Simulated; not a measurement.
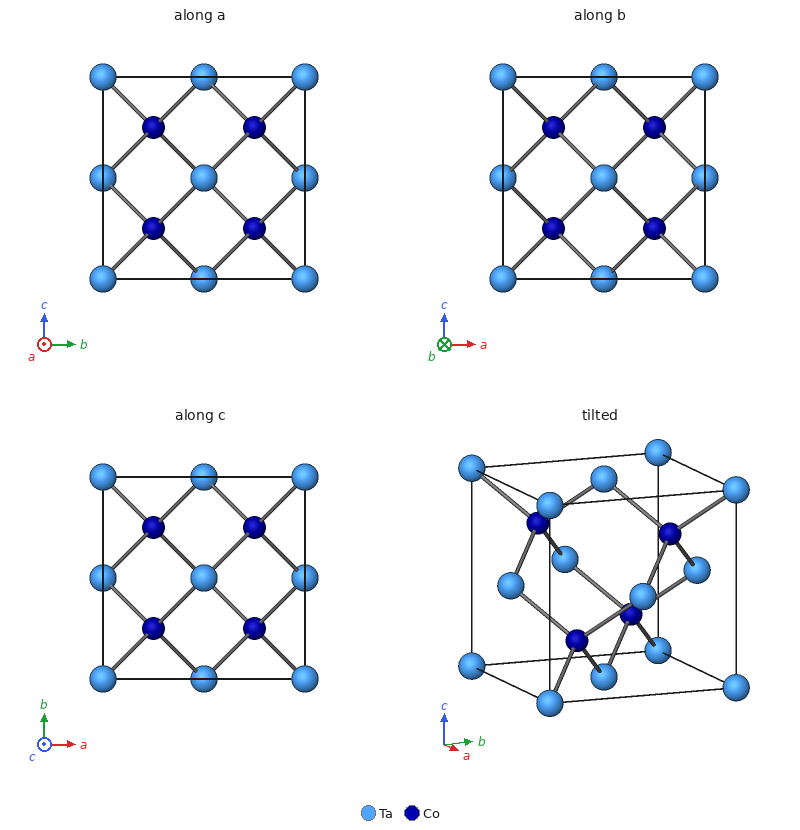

Crystal structure, ball-and-stick style, seen along the a axis, along the b axis, along the c axis and slightly off an axis. The parallelepiped is the conventional unit cell.

Lattice parameters: a = 5.432 Å, b = 5.432 Å, c = 5.432 Å, α = 90.00°, β = 90.00°, γ = 90.00°. Put a along x and b in the xy plane.

> Give the structure in the form of a POSCAR file.

```
Ta Co
1.0
     5.432    0.000    0.000
     0.000    5.432    0.000
     0.000    0.000    5.432
Ta Co
4 4
Direct
  0.0000 0.0000 0.0000
  0.0000 0.5000 0.5000
  0.5000 0.0000 0.5000
  0.5000 0.5000 0.0000
  0.2500 0.2500 0.7500
  0.2500 0.7500 0.2500
  0.7500 0.2500 0.2500
  0.7500 0.7500 0.7500
```

Its origin is a structure type filled with these elements by a generator (whether the compound takes this form wasn't checked). The geometry is the end of a relaxation with DFT PBE, scalar-relativistic, plane waves, PAW.

The PBE cell relaxation behind this (2 atoms in its input) needed 36 s of wall time on one thread of Intel Xeon 6975P-C (Granite Rapids), with a peak memory of 0.5 GiB. The host was shared with other jobs. The program was a development build.
